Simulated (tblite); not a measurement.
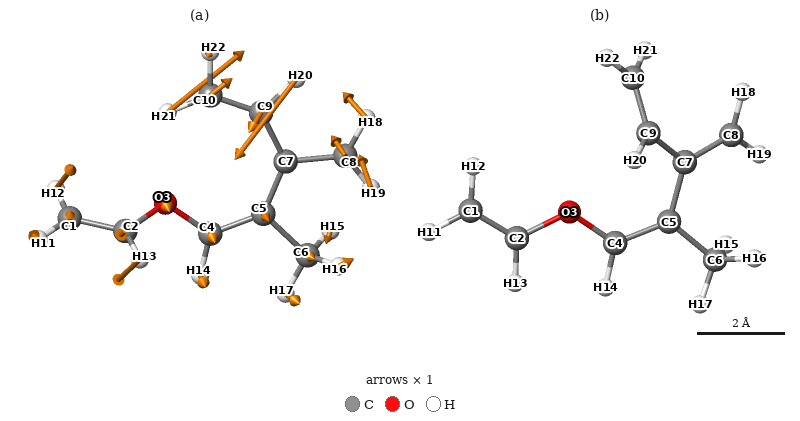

The structure of C9H12O before (left) and after (right) a relaxation, at one scale. The orange arrows give the displacements, at their true length.

Style: ball-and-stick. Shown at a tilt.

The calculation used tblite 0.8.0, GFN2-xTB geometry optimisation, gas phase. 

> What changed between the two?

Over 262 geometry steps the energy falls by 31.5 kcal/mol. The largest move after the best rigid fit is that of H20, 2.49 Å. By element the largest moves are H 2.49 Å, C 0.70 Å, O 0.40 Å. Among the contacts that change: C9–H20 1.163 → 1.082 Å, C2–O3 1.412 → 1.352 Å, C10–H22 1.132 → 1.077 Å, C7–C8 1.383 → 1.337 Å. Bond angles that change, for instance: C5–C7–C9 135.2° → 117.5°, C7–C9–C10 137.9° → 124.2°, C9–C10–H21 134.6° → 121.7°. Groups turn about C7–C9 by about 140°, O3–C4 by about 50°, C2–O3 by about 45°.
